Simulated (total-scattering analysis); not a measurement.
# Liquid AlNi₃: neutron diffraction with two isotopes of Ni

Liquid AlNi₃ at 2280 K, in a periodic box of 500 atoms; classical molecular dynamics, EAM Ni-Al-H potential (Angelo, Moody and Baskes, Modell. Simul. Mater. Sci. Eng. 3, 289 (1995)). The density is 6.12 g/cm³. All curves are averages over 5.2 ps. F(Q) was worked out twice from the same atoms, with all Ni as ⁵⁸Ni and as ⁶²Ni.

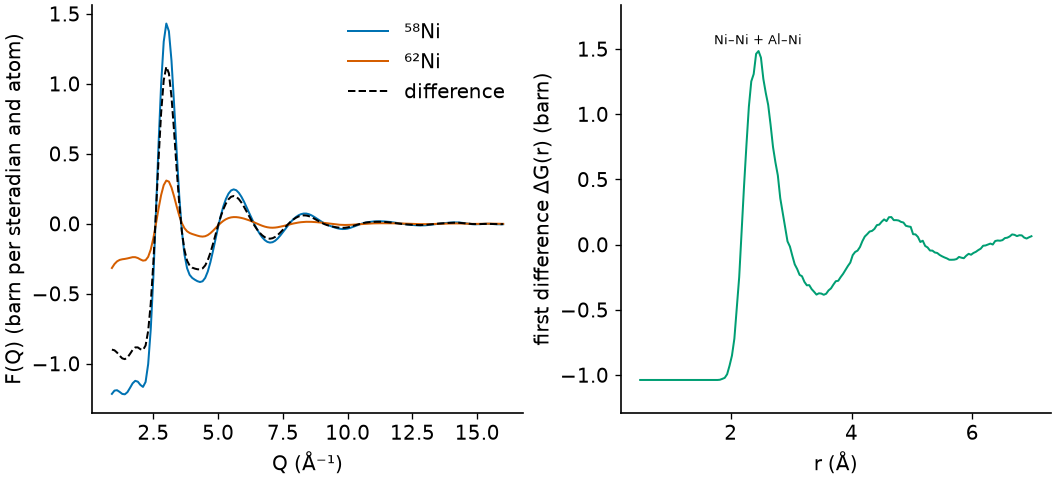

⁵⁸Ni scatters neutrons with a length of 14.40 fm, ⁶²Ni with −8.70 fm. All other atoms scatter as before, so in the difference of the two F(Q) every pair without Ni cancels. What is left weighs Ni–Ni with 71 % and Al–Ni with 29 %. The right panel shows the same difference by distance, taken straight from the pair functions: a peak at 2.45 Å for Ni–Ni and Al–Ni. The negative length of ⁶²Ni turns the waves of its pairs with other elements upside down, where they cancel part of the others: its F(Q) varies much less.

Values given without a source come from calculations.

Run time: 35 s on 1 thread of Intel Xeon 6975P-C (Granite Rapids), shared host (LAMMPS, dynamics of 58008 steps in all, AlNi3, 500 atoms).
